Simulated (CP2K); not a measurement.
# SiO2 (silicon dioxide molecule): B3LYP/6-31G(d) (spherical functions)

Aim: the energy change on altering one bond length of SiO2 (silicon dioxide molecule) at B3LYP/6-31G* (spherical functions), from 2 runs. 

The calculation is run with CP2K 2026.2.

9 further runs of the same task are left out: 7 that didn't finish, 2 set aside as unsound or not needed.

## 1. Starting point

SiO2 has 3 atoms, charge 0, and is taken as a singlet. SMILES: `O=[Si]=O`. The coordinates come from a PBE0-D4/def2-TZVP relaxation.

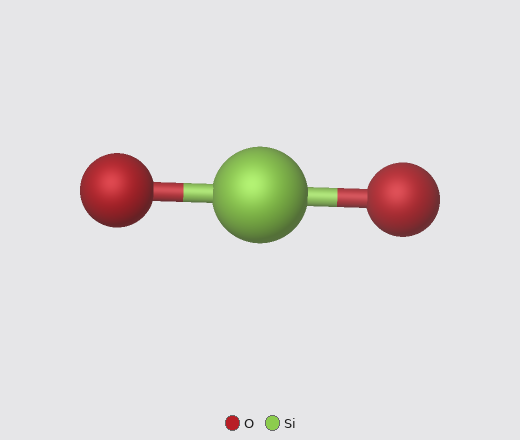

Viewed from a chosen angle; oxygen red, silicon green.

## 2. The energy at B3LYP/6-31G(d) (spherical functions)

The input, gas.inp:

```
&GLOBAL
   PROJECT gas
   RUN_TYPE ENERGY
   PRINT_LEVEL MEDIUM
&END GLOBAL

&FORCE_EVAL
   METHOD QS
   &DFT
      BASIS_SET_FILE_NAME ./6_31gs.basis
      POTENTIAL_FILE_NAME POTENTIAL
      &QS
         METHOD GAPW
         EPS_DEFAULT 1.0E-10
      &END QS
      &MGRID
         CUTOFF 280
         REL_CUTOFF 50
         NGRIDS 4
      &END MGRID
      &POISSON
         PERIODIC NONE
         POISSON_SOLVER MULTIPOLE
      &END POISSON
      &SCF
         SCF_GUESS ATOMIC
         EPS_SCF 1.0E-07
         MAX_SCF 80
         ADDED_MOS 5
         &DIAGONALIZATION
            ALGORITHM STANDARD
         &END DIAGONALIZATION
         &MIXING
            METHOD DIRECT_P_MIXING
            ALPHA 0.4
         &END MIXING
      &END SCF
      &XC
         &XC_FUNCTIONAL
            &HYB_GGA_XC_B3LYP
            &END HYB_GGA_XC_B3LYP
         &END XC_FUNCTIONAL
         &HF
            FRACTION 0.2
            &SCREENING
               EPS_SCHWARZ 1.0E-10
            &END SCREENING
            &MEMORY
               MAX_MEMORY 1050
            &END MEMORY
         &END HF
      &END XC
      &PRINT
         &MOMENTS
            PERIODIC F
            REFERENCE COM
            MAX_MOMENT 1
         &END MOMENTS
         &MO ON
            ENERGIES T
            OCCUPATION_NUMBERS T
            NDIGITS 6
            &EACH
               QS_SCF 0
            &END EACH
            ADD_LAST NUMERIC
         &END MO
         &LOWDIN ON
         &END LOWDIN
         &HIRSHFELD OFF
         &END HIRSHFELD
      &END PRINT
   &END DFT
   &SUBSYS
      &CELL
         ABC 8.4 9.5 8
         PERIODIC NONE
      &END CELL
      &COORD
         O      0.697730     1.229600     0.518760
         Si    -0.000010     0.000000     0.000000
         O     -0.697730    -1.229610    -0.518760
      &END COORD
      &TOPOLOGY
         &CENTER_COORDINATES
         &END CENTER_COORDINATES
      &END TOPOLOGY
      &KIND O
         BASIS_SET 6-31Gs
         POTENTIAL ALL
         LEBEDEV_GRID 194
         RADIAL_GRID 100
      &END KIND
      &KIND Si
         BASIS_SET 6-31Gs
         POTENTIAL ALL
         LEBEDEV_GRID 194
         RADIAL_GRID 100
      &END KIND
   &END SUBSYS
&END FORCE_EVAL
```

On the command line:

```console
OMP_NUM_THREADS=1 cp2k.psmp -i gas.inp -o gas.out
```

Standard output (excerpt; [...] marks lines left out):

```text
CP2K| version string:                                       CP2K version 2026.2
[...]
 GLOBAL| Method name                                                        CP2K
[...]
 GLOBAL| Run type                                                         ENERGY
[...]
 DFT| Spin restricted Kohn-Sham (RKS) calculation                            RKS
 DFT| Multiplicity                                                             1
[...]
 DFT| Charge                                                                   0
[...]
 FUNCTIONAL| HYB_GGA_XC_B3LYP:
[...]
 QS| Method:                                                                GAPW
[...]
 QS| Density cutoff [a.u.]:                                                140.0
[...]
 QS| Relative density cutoff [a.u.]:                                        25.0
[...]
                             - Atoms:                                          3
[...]
                             - Spherical basis functions:                     46
[...]
 Number of electrons:                                                         30
[...]
     1 P_Mix/Diag. 0.40E+00    2.2     0.51946110      -440.1896399929 -4.40E+02
[...]
    14 DIIS/Diag.  0.46E-07    0.9     0.00000002      -439.9237218796  0.00E+00
  *** SCF run converged in    14 steps ***
[...]
  Overlap energy of the core charge distribution:               0.00000136601779
  Self energy of the core charge distribution:               -271.48064770046466
  Core Hamiltonian energy:                                   -174.81862390147674
  Hartree energy:                                              46.27228112286801
  Exchange-correlation energy:                                -10.45504898536011
  Hartree-Fock Exchange energy:                                -7.36261427988112
[...]
                     Mulliken Population Analysis
 #  Atom  Element  Kind  Atomic population                           Net charge
       1     O        1          8.480939                             -0.480939
       2     Si       2         13.038122                              0.961878
       3     O        1          8.480939                             -0.480939
 # Total charge                             30.000000                  0.000000
[...]
  Dipole moment [Debye]
    X= -0.5091158E-04 Y=  0.2551679E-04 Z=  0.7363976E-07  Total=      0.0000569
 ENERGY| Total FORCE_EVAL ( QS ) energy [hartree]           -439.923721879622235
[...]
```

It took 15 s on 1 thread of Arm Neoverse V1, shared host; peak memory 0.42 GiB.

## 3. The distorted shape at the same level

The input, molecule.xyz:

```xyz
3

O      0.907039     1.598457     0.674378
Si    -0.000010     0.000000     0.000000
O     -0.697730    -1.229610    -0.518760
```

The input, run.inp:

```
&GLOBAL
    PROJECT run
    RUN_TYPE ENERGY
    PRINT_LEVEL MEDIUM
&END GLOBAL

&FORCE_EVAL
    METHOD QUICKSTEP
    &DFT
        BASIS_SET_FILE_NAME ./6_31gs.basis
        POTENTIAL_FILE_NAME POTENTIAL
        # Quickstep
        &QS
            METHOD GAPW
            EPS_DEFAULT 1.0E-10
        &END QS
        &MGRID
            CUTOFF 280
            REL_CUTOFF 50
            NGRIDS 4
        &END MGRID
        &POISSON
            PERIODIC NONE
            POISSON_SOLVER MULTIPOLE
        &END POISSON
        # SCF settings
        &SCF
            SCF_GUESS ATOMIC
            EPS_SCF 1.0E-06
            MAX_SCF 40
            &OT
                MINIMIZER CG
                PRECONDITIONER FULL_SINGLE_INVERSE
                LINESEARCH 3PNT
            &END OT
            &OUTER_SCF
                EPS_SCF 1.0E-06
                MAX_SCF 10
            &END OUTER_SCF
        &END SCF
        &XC
            &XC_FUNCTIONAL
                &HYB_GGA_XC_B3LYP
                &END HYB_GGA_XC_B3LYP
            &END XC_FUNCTIONAL
            &HF
                FRACTION 0.2
                &SCREENING
                    EPS_SCHWARZ 1.0E-10
                &END SCREENING
                &MEMORY
                    MAX_MEMORY 1050
                &END MEMORY
            &END HF
        &END XC
        &PRINT
            &MOMENTS
                PERIODIC F
                REFERENCE COM
                MAX_MOMENT 1
            &END MOMENTS
            &MO_CUBES
                NLUMO 3
                NHOMO -1
                WRITE_CUBE F
            &END MO_CUBES
            &LOWDIN ON
            &END LOWDIN
            &HIRSHFELD OFF
            &END HIRSHFELD
        &END PRINT
    &END DFT
    &SUBSYS
        # box in angstrom
        &CELL
            ABC 8.6 9.8 8.2
            PERIODIC NONE
        &END CELL
        &TOPOLOGY
            COORD_FILE_NAME molecule.xyz
            COORD_FILE_FORMAT XYZ
            &CENTER_COORDINATES
            &END CENTER_COORDINATES
        &END TOPOLOGY
        &KIND O
            BASIS_SET 6-31Gs
            POTENTIAL ALL
            LEBEDEV_GRID 194
            RADIAL_GRID 100
        &END KIND
        &KIND Si
            BASIS_SET 6-31Gs
            POTENTIAL ALL
            LEBEDEV_GRID 194
            RADIAL_GRID 100
        &END KIND
    &END SUBSYS
&END FORCE_EVAL
```

On the command line:

```console
OMP_NUM_THREADS=1 cp2k.psmp -i run.inp -o run.out
```

Standard output (excerpt; [...] marks lines left out):

```text
CP2K| version string:                                       CP2K version 2026.2
[...]
 GLOBAL| Method name                                                        CP2K
[...]
 GLOBAL| Run type                                                         ENERGY
[...]
 DFT| Spin restricted Kohn-Sham (RKS) calculation                            RKS
 DFT| Multiplicity                                                             1
[...]
 DFT| Charge                                                                   0
[...]
 FUNCTIONAL| HYB_GGA_XC_B3LYP:
[...]
 QS| Method:                                                                GAPW
[...]
 QS| Density cutoff [a.u.]:                                                140.0
[...]
 QS| Relative density cutoff [a.u.]:                                        25.0
[...]
                             - Atoms:                                          3
[...]
                             - Spherical basis functions:                     46
[...]
 Number of electrons:                                                         30
[...]
     1 OT CG       0.64E-01    2.2     1.42736198      -376.4946049980 -3.76E+02
[...]
     6 OT CG       0.17E-02    1.0     0.00000095      -439.8322096353 -2.50E-12
  *** SCF run converged in     6 steps ***
[...]
  Overlap energy of the core charge distribution:               0.00000068302442
  Self energy of the core charge distribution:               -271.48064770046466
  Core Hamiltonian energy:                                   -175.31798361359790
  Hartree energy:                                              46.73062059605682
  Exchange-correlation energy:                                -10.32589396475643
  Hartree-Fock Exchange energy:                                -7.31626767855778
[...]
                     Mulliken Population Analysis
 #  Atom  Element  Kind  Atomic population                           Net charge
       1     O        1          8.479261                             -0.479261
       2     Si       2         13.075668                              0.924332
       3     O        1          8.445071                             -0.445071
 # Total charge                             30.000000                  0.000000
[...]
  Dipole moment [Debye]
    X= -0.3585324E+00 Y= -0.6226375E+00 Z= -0.2681130E+00  Total=      0.7668817
[...]
 HOMO - LUMO gap [eV] :    3.634409
 ENERGY| Total FORCE_EVAL ( QS ) energy [hartree]           -439.832209635330685
[...]
```

It took 7.9 min on 1 thread of Arm Neoverse V1, shared host; peak memory 0.45 GiB.

## 4. Summary of results

Level: B3LYP/6-31G* (spherical functions).

```
                                                          quantity          value
                                         first shape: total energy  -439.92372 Eh
                                        first shape: dipole moment         0.00 D
                                          first shape: HOMO energy       -9.22 eV
                                          first shape: LUMO energy       -3.43 eV
                                        first shape: HOMO–LUMO gap        5.78 eV
                                     distorted shape: total energy  -439.83221 Eh
                                    distorted shape: dipole moment         0.77 D
                                      distorted shape: HOMO energy       -8.13 eV
                                      distorted shape: LUMO energy       -4.50 eV
                                    distorted shape: HOMO–LUMO gap        3.63 eV
energy change with the O1–Si2 bond stretched from 1.506 to 1.958 Å       2.490 eV
```

With the O1–Si2 bond stretched from 1.506 to 1.958 Å the energy rises by 2.49 eV (240 kJ/mol). The first shape isn't relaxed at this level, so the change isn't measured from a minimum.
